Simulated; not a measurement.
# Capture of an electron: V_O in Li₂O

An O vacancy (V_O) in Li₂O (Fm3̄m), in a supercell of 96 atoms. It takes up an electron and goes from charge +1 to 0, without light: the energy goes into the lattice (PBE curves).

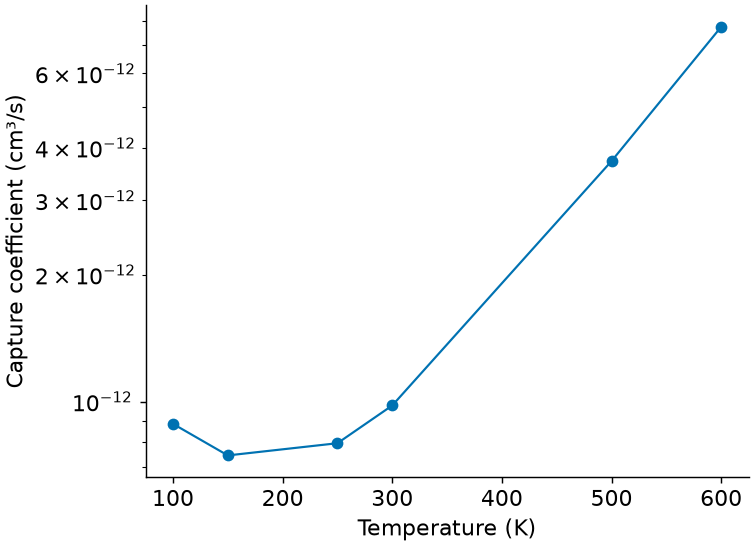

At 300 K the coefficient is 9.8 × 10⁻¹³ cm³/s. With 1 × 10¹⁷ such defects per cm³ a free electron would last about 1.0 × 10⁻⁵ s if nothing else caught it; capture with light isn't counted. From 100 to 600 K it changes by a factor of 8.7, upwards, as is usual for capture by vibrations. The rate allows for one effective coordinate of the defect and for a long-range polar vibration of the host, which can carry much of it. In PBE each capture sets 2.58 eV free, which goes into vibrations; as the gap is too small there, the true figure may well be larger. Such rates depend exponentially on the curves, so errors of a power of ten or more are common, and a semilocal functional misplaces the level.

Unless a measurement is named, the values are calculated.

Measured cost of this study's runs, whether or not they are used above, all on 4 threads of Arm Neoverse V1, shared host:

| run | level | formula | atoms | charge | k-mesh | cutoff | runs | wall time |
| --- | --- | --- | --- | --- | --- | --- | --- | --- |
| SCF | PBE | Li2O | 3 | 0 | 10×10×10 | 420 eV | 1 | 0.31 s |
| SCF | PBE | Li2O | 96 | 0 | 1×1×1 | 420 eV | 1 | 3.8 s |
| relaxation of atoms | PBE, spin-polarised | Li64O31 | 95 | +1 | 1×1×1 | 420 eV | 1 | 49 s |
| relaxation of atoms | PBE | Li64O31 | 95 | 0 | 1×1×1 | 420 eV | 1 | 23 s |
| SCF | PBE | Li2O | 12 | 0 | 2×2×2 | 420 eV | 2 | 0.45 s each |
| SCF and fields at the nuclei, from a saved state | PBE, spin-polarised | Li64O31 | 95 | +1 | 1×1×1 | 420 eV | 1 | 21 s |
| SCF, from a saved state | PBE | Li64O31 | 95 | 0 | 1×1×1 | 420 eV | 11 | 4 to 10 s each |
| SCF and bands | PBE | Li2O | 3 | 0 | 10×10×10 | 420 eV | 2 | 0.86 to 0.92 s each |
| SCF, from a saved state | PBE, spin-polarised | Li64O31 | 95 | +1 | 1×1×1 | 420 eV | 9 | 8.2 to 26 s each |
| SCF | PBE | Li64O31 | 95 | 0 | 1×1×1 | 820 eV | 1 | 27 s |
| SCF, from a saved state | PBE | Li64O31 | 95 | 0 | 1×1×1 | 820 eV | 4 | 31 to 33 s each |
| SCF and states at listed k-points, from a saved state | PBE | Li2O | 3 | 0 | 10×10×10 | 420 eV | 1 | 0.37 s |
| DFPT phonons | PBE | Li2O | 3 | 0 | 8×8×8 | 420 eV | 1 | 3 s |
| capture-carriers (post-processing) | PBE | Li64O31 | 95 | 0 | – | – | 1 | 0.57 s |

Each time is that of one step. Some steps read the files of earlier runs, which need not all be listed here.
